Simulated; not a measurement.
# Cu(110) / 1 × (1 Rh(110), 1 Cu(110)) / Cu(110): do interface resistances add?, part 3 of 3

Do coherent reflections add up in Cu(110) / 1 × (1 Rh(110), 1 Cu(110)) / Cu(110)?

unnamed code; plane-wave DFT, PBE, PAW files; ballistic transport by layer matching (Landauer), zero bias.

So far. Step 4 (With 4 films, k-mesh 15×10×1, bilayers 4): The conductance of the junction is 5.6e14 S/m², 8.7 % under the 6.2e14 S/m² of the last finished run, no more than the error estimates, leads' steps apart, of 4.7 and 5.6 % together. The estimate from the leads' steps, 27 %, is larger still.

### 7. With 8 films, k-mesh 15×10×1, bilayers 8

System of this step: Cu(110) / 8 × (1 Rh(110), 1 Cu(110)) / Cu(110). The cell holds 27 atoms: 19 Cu and 8 Rh. Its edges and angles: a = 2.556 Å, b = 3.615 Å, c = 36.257 Å, α = 87.1°, β = 88.0°, γ = 90.0°. It derives from Cu and Rh. Regions: lead, 12 atoms (12 Cu); films, 15 atoms (8 Rh and 7 Cu). The structure is stacked along c, and the current runs across the ab planes.

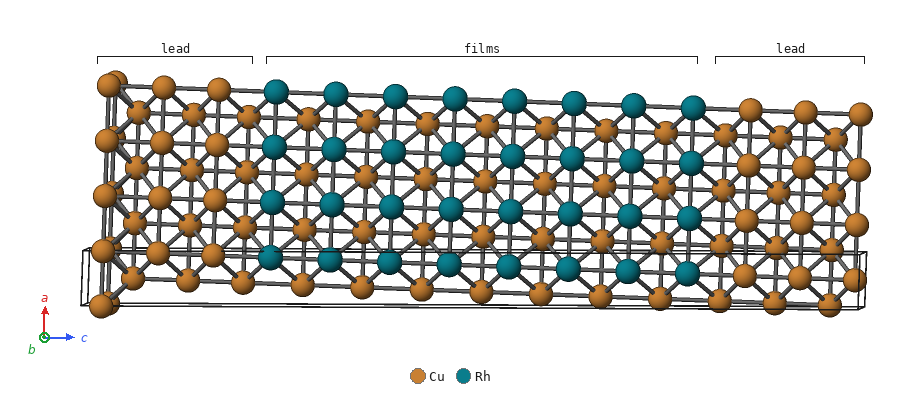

The cell of this step (copper orange, rhodium blue). 4×1×1 cells are drawn. Some periodic images of atoms are drawn too.

Contents of input.yaml:

```yaml
crystal:
  lattice:
    - [2.5561627297, 0.0, 0.0]
    - [0.0, 3.61496, 0.0]
    - [1.2780813649, 1.80748, 36.1891445392]
  atoms:
    - { symbol: Cu, position: [0.9911708236, 0.9911708236, 0.0176583528] }
    - { symbol: Cu, position: [0.4735124708, 0.4735124708, 0.0529750585] }
    - { symbol: Cu, position: [0.955854118, 0.955854118, 0.0882917641] }
    - { symbol: Cu, position: [0.4381957651, 0.4381957651, 0.1236084697] }
    - { symbol: Cu, position: [0.9205374123, 0.9205374123, 0.1589251754] }
    - { symbol: Cu, position: [0.4028790595, 0.4028790595, 0.194241881] }
    - { symbol: Rh, position: [0.8837691771, 0.8837691771, 0.2324616459] }
    - { symbol: Cu, position: [0.3646592946, 0.3646592946, 0.2706814107] }
    - { symbol: Rh, position: [0.8455494122, 0.8455494122, 0.3089011756] }
    - { symbol: Cu, position: [0.3264395298, 0.3264395298, 0.3471209405] }
    - { symbol: Rh, position: [0.8073296473, 0.8073296473, 0.3853407054] }
    - { symbol: Cu, position: [0.2882197649, 0.2882197649, 0.4235604702] }
    - { symbol: Rh, position: [0.7691098824, 0.7691098824, 0.4617802351] }
    - { symbol: Cu, position: [0.25, 0.25, 0.5] }
    - { symbol: Rh, position: [0.7308901176, 0.7308901176, 0.5382197649] }
    - { symbol: Cu, position: [0.2117802351, 0.2117802351, 0.5764395298] }
    - { symbol: Rh, position: [0.6926703527, 0.6926703527, 0.6146592946] }
    - { symbol: Cu, position: [0.1735604702, 0.1735604702, 0.6528790595] }
    - { symbol: Rh, position: [0.6544505878, 0.6544505878, 0.6910988244] }
    - { symbol: Cu, position: [0.1353407054, 0.1353407054, 0.7293185893] }
    - { symbol: Rh, position: [0.6162308229, 0.6162308229, 0.7675383541] }
    - { symbol: Cu, position: [0.0971209405, 0.0971209405, 0.805758119] }
    - { symbol: Cu, position: [0.5794625877, 0.5794625877, 0.8410748246] }
    - { symbol: Cu, position: [0.0618042349, 0.0618042349, 0.8763915303] }
    - { symbol: Cu, position: [0.544145882, 0.544145882, 0.9117082359] }
    - { symbol: Cu, position: [0.0264875292, 0.0264875292, 0.9470249415] }
    - { symbol: Cu, position: [0.5088291764, 0.5088291764, 0.9823416472] }
kpoints:
  mp_grid: { grid: [15, 10, 1] }
hamiltonian:
  xc: pbe
scf:
  occupations: { method: fermi_dirac, width: 0.1 }
output:
  transmission:
    leads: [[0, 1]]
    kmesh: [28, 20]
    e_range: [-0.27, 0.27]
    de: 0.036
  write_potential: true
  write_density: true
  volumetric_format: npy
```

The run is started by

```console
dft run input.yaml --threads 4 --pin off --max-ram 8192MiB --backend cpu --events-out ev --progress --plain --runs-dir out
```

Numbers of over 12 decimals in the logs are rounded to 6 here.

The log of the run:

```text
Warning: crystal.symmetry: narrowed to the stabiliser of the k-point mesh — unitary ops 8 → 2; excluded 6 operations that carry a point of the 15×10×1 mesh (shift [0, 0, 0]) off the mesh (the run samples exactly the mesh kpoints.mp_grid names, as under crystal.symmetry.detect: false, and its converged state has the mesh's symmetry, not the crystal's; ε∞, the Born charges and the force constants of a linear response (`dielectric:` by the response, `phonons.method: dfpt`) are averaged over those of the crystal's operations that the state keeps within a tolerance, where `mesh_tensors`, `unaveraged_element` or `gamma_mean_max_change_ev_ang2` stands beside them; [rest of the remark cut]
Engine: dft, aarch64-unknown-linux-gnu
Pseudopotentials: kind: paw
Pseudopotential: Cu, paw, valence charge 19, recommended cutoff 420 eV (normal), Cu.paw
Pseudopotential: Rh, paw, valence charge 17, recommended cutoff 420 eV (normal), Rh.paw
Functional definition: PBE
  parameter kappa = 0.804
  parameter beta = 0.066725
  exchange = pbe_x(kappa = kappa, mu = beta*pi^2/3)
  correlation = pbe_c(beta = beta)
Crystal: 27 atoms, lattice volume = 334.403 Å³
Basis set: ecut = 420 eV, 6567 PW (Γ)
Bands: 299, of which v1, the nominal top of the filled ones, is band 249 counted from 1 (248 counted from 0)
Symmetry: 2 space group operations
k-points: 76 of 150
Non-local potential: Cu, projectors of the file, l = 0: 3, l = 1: 2, l = 2: 3, l = 3: 1
Non-local potential: Rh, projectors of the file, l = 0: 3, l = 1: 2, l = 2: 2, l = 3: 1
PAW form: soft (Blöchl's): semilocal exchange-correlation on the pseudo side does not see the compensation charge
PAW one-centre angular grid: Cu, 590 points (default); XC on 64 Gauss nodes
PAW one-centre angular grid: Rh, 590 points (default); XC on 64 Gauss nodes
Initial density: superposition of atomic densities (neutral atoms: chi_scale 0, normalization atom), corrected by the library's trained network
Initial wavefunctions: pseudopotential atomic-orbital guess
Functional: x = pbe(κ = 0.804, μ = 0.219515), c = pbe(β = 0.066725)
SCF iter   1: F=—  HF=-177099.369010 eV  |F-HF|=—  |Δ(HF+E_count)|=         —  Δρ=1.20e-2  dr2=1.76e1  ethr=1.77e-3  ⟨swp⟩=4.8  Hψ=68289  notcnv=0  defer=1826
preconditioner: auto → Kerker (q_TF=auto, 2.915 Å⁻¹)  [metal: Δε(μ)=0.002 eV  Ē_g=9.204 eV  σ=0.100 eV  W_gap=0.01  n_scr=120 (ndim 8)  ℏωp=34.0 eV  f_vac=0.000  D(μ)=28.96/eV (n_scr^D=354)]
SCF iter   2: F=—  HF=-177099.331370 eV  |F-HF|=—  |Δ(HF+E_count)|=   3.76e-2  Δρ=5.41e-3  dr2=7.36e0  ethr=1.77e-3  ⟨swp⟩=1.0  Hψ=26146  notcnv=0  defer=1859
```

Run time: 3.8 min. Hardware: 4 threads of Arm Neoverse N1, shared host; peak memory 5.6 GiB.

The run was cut off at its time limit.

### 8. What came out

| Property | Result |
| --- | --- |
| area resistance, 1 film | 0.427 fΩ m² |
| area resistance, 2 films | 0.746 fΩ m² |
| area resistance, 4 films | 0.901 fΩ m² |

The stack adds 0.43 fΩ m² with 1 film and 0.90 fΩ m² with 4. From 2 to 4 films it grows by 21 %, though no single step exceeds the two runs' error estimates together. The last film adds 0.077 fΩ m², against 0.43 per film at the start: coherent reflections don't add like series resistors. Atoms sit on ideal sites and aren't relaxed. A lead's potential steps by up to 38 meV from period to period, which the log calls too much, so longer leads could move the result. The program's estimate of the error from the leads' steps alone runs to 27 %. Rh(110) is compressed by 4.9 % in plane to fit Cu(110), at its own atomic volume.

[Logs are printed without paths, hosts, clocks, repeated set-up lines and the standing remarks that a program may print on its own settings, such as how far it seeks lower states.]

[Hosts, paths, dates, database ids (printed as entryN), source tags and the programs' standing remarks are cut or masked in the printed files.]
